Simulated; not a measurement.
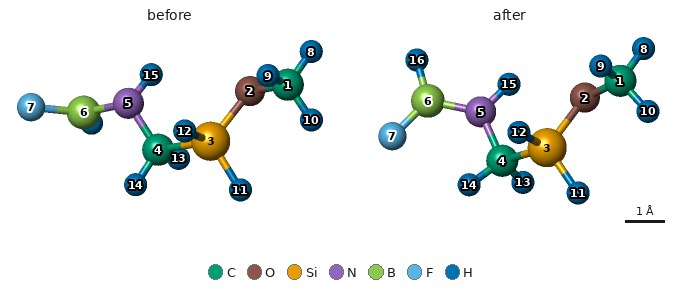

The structure of C2H9BFNOSi before (left) and after (right) a relaxation, at one scale.

Style: ball-and-stick. Shown at a tilt.

The run prepares the start of a later molecular dynamics calculation, from a guessed geometry.

Theory: RKS PBE/STO-3G.

Input
```yaml
crystal:
  periodic: [false, false, false]
  atoms:
    - { symbol: C, position_ang: [0.4768, -2.8084, -1.0519] }
    - { symbol: O, position_ang: [-0.1904, -1.515, -0.8886] }
    - { symbol: Si, position_ang: [0.336, -0.8304, 0.5898] }
    - { symbol: C, position_ang: [-0.3345, 0.8636, 0.8419] }
    - { symbol: "N", position_ang: [0.0033, 1.7389, -0.2571] }
    - { symbol: B, position_ang: [-0.5415, 3.1677, 0.0123] }
    - { symbol: F, position_ang: [0.3975, 4.2683, 0.128] }
    - { symbol: H, position_ang: [0.1084, -3.1813, -2.0258] }
    - { symbol: H, position_ang: [1.539, -2.6496, -1.099] }
    - { symbol: H, position_ang: [0.1498, -3.4724, -0.2297] }
    - { symbol: H, position_ang: [-0.0279, -1.7034, 1.7447] }
    - { symbol: H, position_ang: [1.8516, -0.678, 0.5917] }
    - { symbol: H, position_ang: [-1.5642, 0.7577, 0.85] }
    - { symbol: H, position_ang: [-0.0834, 1.2525, 1.8453] }
    - { symbol: H, position_ang: [-0.4436, 1.3965, -1.122] }
    - { symbol: H, position_ang: [-1.6997, 3.3707, 0.1147] }
basis:
  gaussian: { orbitals: STO-3G }
hamiltonian:
  xc: pbe
relax:
  f_tol: 0.02
  max_steps: 40
scf:
  lower_state_search: "off"
```

Command:
```bash
dft run input.yaml --threads 1 --pin off --max-ram 2048MiB --backend cpu --events-out ev --progress --plain --runs-dir out
```

Summarise the run.

The atom that moves furthest after the best rigid fit is H16 (1.92 Å). Largest moves by element: H 1.92 Å, F 0.94 Å, N 0.69 Å, B 0.39 Å, C 0.35 Å, O 0.24 Å. Among the contacts that change: N5–B6 1.553 → 1.418 Å, C4–H13 1.234 → 1.115 Å, B6–F7 1.451 → 1.336 Å, Si3–H12 1.523 → 1.464 Å. Among the angles between lasting bonds that change: C4–N5–B6 110.1° → 126.1°, B6–N5–H15 107.4° → 121.0°, O2–Si3–C4 112.0° → 102.4°. After 21 geometry steps the energy has fallen by 231.0 kJ/mol. Largest force component: 5.5 eV/Å at the start, 0.012 eV/Å at the end. Cost: 51 s on 1 thread of Intel(R) Xeon(R) 6975P-C (Granite Rapids), with other jobs on the host, peak memory 0.23 GiB.

Limits of the set-up: STO-3G is a minimal basis, so the numbers are rough.
